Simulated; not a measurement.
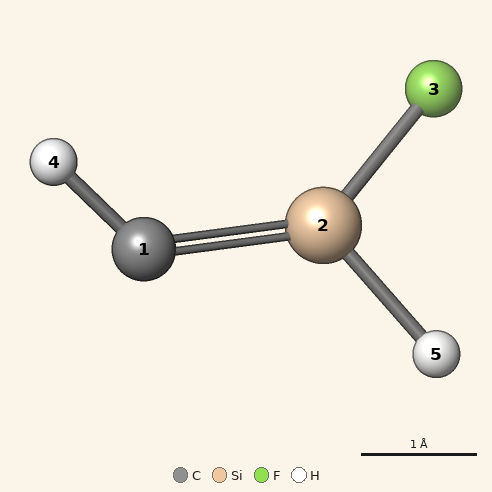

Atoms carry their numbers in the input. State: charge −1, singlet. The geometry was computed by an optimisation with PBE0-D4/def2-TZVPD. No frequency run is at hand to confirm it as a minimum.

Which atoms are bonded, and how long are the bonds?

```csv
bond,length (Å),order
C1–Si2,1.671,double
C1–H4,1.093,single
Si2–F3,1.662,single
Si2–H5,1.491,single
```

The PBE0-D4/def2-TZVPD relaxation behind this (5 atoms in its input) took 19 s on 2 threads of Arm Neoverse V1. The host was shared, and the program was a development build.
